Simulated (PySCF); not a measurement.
```xyz
11
charge 0, multiplicity 1
C    -1.3266   -0.8224    0.0746
C    -0.6185    0.3413   -0.5312
S    -0.9989    0.9999   -1.9662
Ge    0.9281    1.0599    0.4597
S     2.4945   -0.5316    0.4756
H    -0.6007   -1.6237    0.2974
H    -1.7670   -0.5301    1.0444
H    -2.1174   -1.2052   -0.5855
H     1.4253    2.3423   -0.2181
H     0.6012    1.2631    1.9524
H     2.6463   -0.5304   -0.8677
```

Work out the structure from the coordinates.

The molecule is C2H6GeS2. SMILES: `C[C](=S)[GeH2][SH]`. The point group is C1. Coordination: 1 C tetrahedral; 1 C trigonal planar; 1 Ge tetrahedral; 1 S bent.

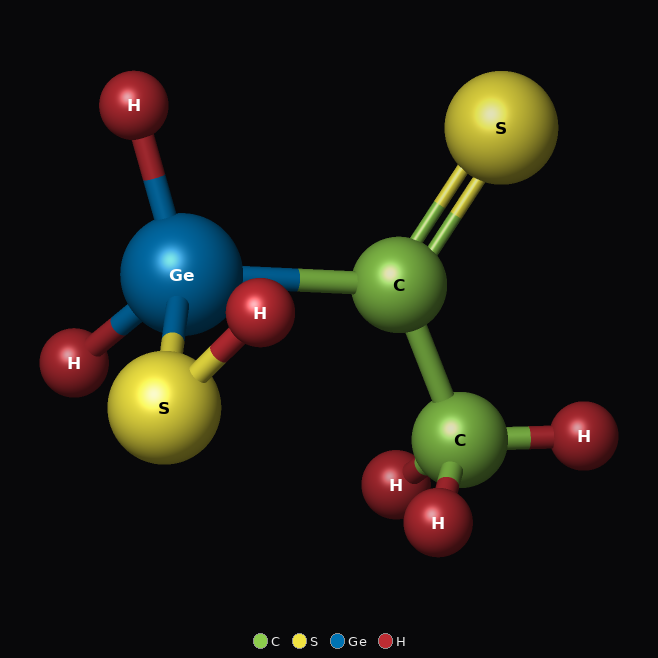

The picture comes from a calculation with PySCF.

Cost: the PBE0/6-31G* NMR shielding run behind this (11 atoms in its input) needed 11 s (wall time) on one thread (processor not recorded).
